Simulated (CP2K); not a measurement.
# C3H4B+ (SMILES Bc1c[cH+]1): PM6

Aim: the vertical ionisation energy of C3H4B+ at PM6, from 2 runs. 

Program for the calculation: CP2K 2026.2.

**1. The structure to begin with**

The species is C3H4B+ (8 atoms), meant as a singlet with charge +1. As SMILES, `Bc1c[cH+]1`. Geometry: relaxed at GFN2-xTB.

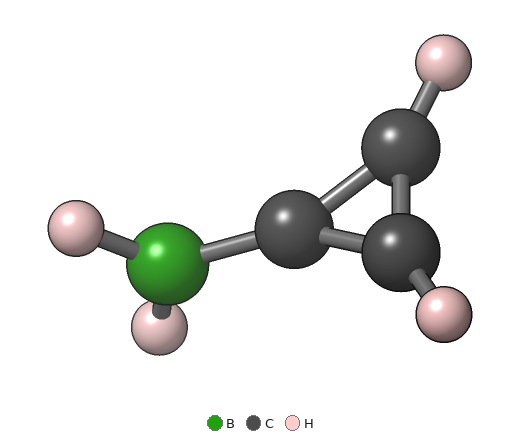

Viewed from a chosen angle; boron green, carbon dark grey, hydrogen pink.

**2. Energy and forces at PM6**

molecule.xyz

```xyz
8

B     -0.203740     1.471510    -0.339970
C     -0.003080     0.045170    -0.011230
C      0.517160    -0.981960     0.808190
C     -0.194020    -1.329870    -0.275240
H     -1.127790     2.040950     0.083470
H      0.559020     2.029250    -1.022170
H      1.083000    -1.218790     1.682800
H     -0.630560    -2.056260    -0.925840
```

run.inp

```
&FORCE_EVAL
  METHOD QS
  &DFT
    CHARGE 1
    &QS
      METHOD PM6
      EPS_DEFAULT 1.0E-10
      &SE
        &COULOMB
          CUTOFF [angstrom] 50
          RC_RANGE [angstrom] 0
        &END COULOMB
        &EXCHANGE
          CUTOFF [angstrom] 50
          RC_RANGE [angstrom] 0
        &END EXCHANGE
      &END SE
    &END QS
    &POISSON
      PERIODIC NONE
      POISSON_SOLVER ANALYTIC
    &END POISSON
    &SCF
      SCF_GUESS ATOMIC
      EPS_SCF 1.0E-07
      MAX_SCF 80
      ADDED_MOS 2
      &DIAGONALIZATION
        ALGORITHM STANDARD
      &END DIAGONALIZATION
      &MIXING
        METHOD DIRECT_P_MIXING
        ALPHA 0.4
      &END MIXING
    &END SCF
    &PRINT
      &MOMENTS
        PERIODIC F
        REFERENCE COM
        MAX_MOMENT 1
      &END MOMENTS
      &MO ON
        ENERGIES T
        OCCUPATION_NUMBERS T
        NDIGITS 6
        &EACH
          QS_SCF 0
        &END EACH
        ADD_LAST NUMERIC
      &END MO
      &HIRSHFELD OFF
      &END HIRSHFELD
    &END PRINT
  &END DFT
  &SUBSYS
    &CELL
      ABC 10.2 12.1 10.7
      PERIODIC NONE
    &END CELL
    &TOPOLOGY
      COORD_FILE_NAME molecule.xyz
      COORD_FILE_FORMAT XYZ
      &CENTER_COORDINATES
      &END CENTER_COORDINATES
    &END TOPOLOGY
  &END SUBSYS
  &PRINT
    &FORCES ON
    &END FORCES
  &END PRINT
&END FORCE_EVAL

&GLOBAL
  PROJECT_NAME run
  RUN_TYPE ENERGY_FORCE
  PRINT_LEVEL MEDIUM
&END GLOBAL
```

On the command line:

```sh
$ OMP_NUM_THREADS=1 cp2k.psmp run.inp > run.out
```

Output:

```text
CP2K| version string:                                       CP2K version 2026.2
[...]
 GLOBAL| Method name                                                        CP2K
[...]
 GLOBAL| Run type                                                   ENERGY_FORCE
[...]
                             - Atoms:                                          8
[...]
                             - Spherical basis functions:                     20
[...]
 Number of electrons:                                                         18
[...]
     1 P_Mix/Diag. 0.40E+00    0.0     0.64151448       -11.4900998376 -1.15E+01
[...]
    17 DIIS/Diag.  0.46E-07    0.0     0.00000010       -17.1009150574 -1.24E-13
  *** SCF run converged in    17 steps ***
  Core-core repulsion energy [eV]:                            999.34163300077137
  Core Hamiltonian energy [eV]:                              -710.92630924464925
  Two-electron integral energy [eV]:                        -1507.50977536263440
  Electronic energy [eV]:                                   -1464.68119692596633
  Total energy [eV]:                                         -465.33956392519514
  Atomic reference energy [eV]:                               477.28266355836161
  Heat of formation [kcal/mol]:                               275.41444217280559
[...]
 SE_DIPOLE| Moment [Debye]         -0.08894415       0.67892752      -0.15900665
 SE_DIPOLE| Derivative [a.u.]       0.00000000       0.00000000       0.00000000
 ENERGY| Total FORCE_EVAL ( QS ) energy [hartree]            -17.100915057397103
 FORCES| Atomic forces [hartree/bohr]
 FORCES|   Atom     x               y               z               |f|
 FORCES|      1 -3.64683760E-03  2.74726765E-02 -6.44254767E-03   2.84526589E-02
 FORCES|      2  3.84129632E-03 -2.74384124E-02  6.34582748E-03   2.84234333E-02
 FORCES|      3  1.56441773E-02  8.90022364E-03  2.38167016E-02   2.98527978E-02
 FORCES|      4 -1.61178225E-02 -6.67405082E-03 -2.43550593E-02   2.99582388E-02
 FORCES|      5 -1.15712222E-02  2.16902119E-03  6.90674209E-03   1.36492096E-02
 FORCES|      6  1.08243730E-02  1.77917247E-03 -7.68102274E-03   1.33914381E-02
 FORCES|      7  2.56671984E-03 -2.08900791E-03  3.86816322E-03   5.09064746E-03
 FORCES|      8 -1.54068414E-03 -4.11962265E-03 -2.45880464E-03   5.03892039E-03
 FORCES| Sum    -3.46944695E-16 -2.49800181E-16 -2.56739074E-16
 FORCES| Total atomic force                                       4.98683972E-16
[...]
```

Wall time 0.22 s (1 thread of Arm Neoverse V2, shared host).

**3. Doublet [C3H4B]2+, same level**

molecule.xyz is that of step 2.

qs.inp

```
&GLOBAL
  PROJECT_NAME qs
  RUN_TYPE ENERGY_FORCE
  PRINT_LEVEL MEDIUM
&END GLOBAL

&FORCE_EVAL
  METHOD QUICKSTEP
  &DFT
    CHARGE 2
    MULTIPLICITY 2
    LSD T
    ! Quickstep
    &QS
      METHOD PM6
      EPS_DEFAULT 1.0E-10
      &SE
        &COULOMB
          CUTOFF [angstrom] 50
          RC_RANGE [angstrom] 0
        &END COULOMB
        &EXCHANGE
          CUTOFF [angstrom] 50
          RC_RANGE [angstrom] 0
        &END EXCHANGE
      &END SE
    &END QS
    &POISSON
      PERIODIC NONE
      POISSON_SOLVER ANALYTIC
    &END POISSON
    ! self-consistent field
    &SCF
      SCF_GUESS ATOMIC
      EPS_SCF 1.0E-07
      MAX_SCF 100
      ADDED_MOS 4
      &DIAGONALIZATION
        ALGORITHM STANDARD
      &END DIAGONALIZATION
      &MIXING
        METHOD DIRECT_P_MIXING
        ALPHA 0.4
      &END MIXING
    &END SCF
    &PRINT
      &MOMENTS
        PERIODIC F
        REFERENCE COM
        MAX_MOMENT 1
      &END MOMENTS
      &MO ON
        ENERGIES T
        OCCUPATION_NUMBERS T
        NDIGITS 6
        &EACH
          QS_SCF 0
        &END EACH
        ADD_LAST NUMERIC
      &END MO
      &HIRSHFELD OFF
      &END HIRSHFELD
    &END PRINT
  &END DFT
  ! atoms, cell and kinds
  &SUBSYS
    &CELL
      ABC [angstrom] 10.2 12.1 10.7
      PERIODIC NONE
    &END CELL
    &TOPOLOGY
      COORD_FILE_NAME molecule.xyz
      COORD_FILE_FORMAT XYZ
      &CENTER_COORDINATES
      &END CENTER_COORDINATES
    &END TOPOLOGY
  &END SUBSYS
  ! extra output
  &PRINT
    &FORCES ON
    &END FORCES
  &END PRINT
&END FORCE_EVAL
```

On the command line:

```sh
$ OMP_NUM_THREADS=1 cp2k.psmp qs.inp > qs.out
```

Output:

```text
CP2K| version string:                                       CP2K version 2026.2
[...]
 GLOBAL| Method name                                                        CP2K
[...]
 GLOBAL| Run type                                                   ENERGY_FORCE
[...]
                             - Atoms:                                          8
[...]
                             - Spherical basis functions:                     20
[...]
 Number of electrons:                                                          9
[...]
     1 P_Mix/Diag. 0.40E+00    0.0     0.33815266       -10.8953971522 -1.09E+01
[...]
    24 DIIS/Diag.  0.75E-07    0.0     0.00000008       -16.5018785670 -1.17E-13
  *** SCF run converged in    24 steps ***
  Core-core repulsion energy [eV]:                            999.34163300077137
  Core Hamiltonian energy [eV]:                              -689.48375042980865
  Two-electron integral energy [eV]:                        -1517.79366922543318
  Electronic energy [eV]:                                   -1448.38058504252513
  Total energy [eV]:                                         -449.03895204175387
  Atomic reference energy [eV]:                               477.28266355836161
  Heat of formation [kcal/mol]:                               651.31551198269551
[...]
 SE_DIPOLE| Moment [Debye]          0.65265911      -4.59713405       1.05640521
 SE_DIPOLE| Derivative [a.u.]       0.00000000       0.00000000       0.00000000
 ENERGY| Total FORCE_EVAL ( QS ) energy [hartree]            -16.501878567030893
 FORCES| Atomic forces [hartree/bohr]
 FORCES|   Atom     x               y               z               |f|
 FORCES|      1  6.07899610E-03 -3.93514162E-02  8.81215364E-03   4.07816405E-02
 FORCES|      2  7.03068510E-03 -5.15040060E-02  1.19598475E-02   5.33397705E-02
 FORCES|      3  2.92491988E-02  2.48225342E-02  4.42825901E-02   5.85885793E-02
 FORCES|      4 -3.20318137E-02 -5.18093868E-03 -4.88723586E-02   5.86633331E-02
 FORCES|      5 -2.70029828E-02  4.31011988E-02  3.81614470E-03   5.10042879E-02
 FORCES|      6  1.45229932E-02  4.26134729E-02 -2.33332977E-02   5.07076738E-02
 FORCES|      7  8.42549457E-03 -3.64573705E-03  1.28947390E-02   1.58289182E-02
 FORCES|      8 -6.27257129E-03 -1.08551081E-02 -9.55981865E-03   1.57660602E-02
 FORCES| Sum    -3.19189120E-16  1.38777878E-17 -3.05311332E-16
 FORCES| Total atomic force                                       4.41915486E-16
[...]
```

It took 0.24 s on 1 thread of Arm Neoverse V2, shared host.

**4. Outcome**

At PM6:

```
                                                    quantity           value
                                singlet C3H4B+: total energy    -17.10092 Eh
                                 singlet C3H4B+: HOMO energy       -16.74 eV
                                 singlet C3H4B+: LUMO energy        -6.75 eV
                               singlet C3H4B+: HOMO–LUMO gap         9.99 eV
   singlet C3H4B+: heat of formation at this unrelaxed shape  275.4 kcal/mol
                    singlet C3H4B+: largest force on an atom      1.541 eV/Å
                             doublet [C3H4B]2+: total energy    -16.50188 Eh
       doublet [C3H4B]2+: HOMO energy (highest over α and β)       -23.75 eV
        doublet [C3H4B]2+: LUMO energy (lowest over α and β)       -15.87 eV
doublet [C3H4B]2+: heat of formation at this unrelaxed shape  651.3 kcal/mol
                 doublet [C3H4B]2+: largest force on an atom      3.017 eV/Å
        vertical ionisation energy (to the doublet dication)       16.301 eV
```

Removing an electron at fixed nuclei costs 16.30 eV (1573 kJ/mol). The largest force (singlet C3H4B+) is 1.54 eV/Å: the shape isn't a stationary point for this species at this level.
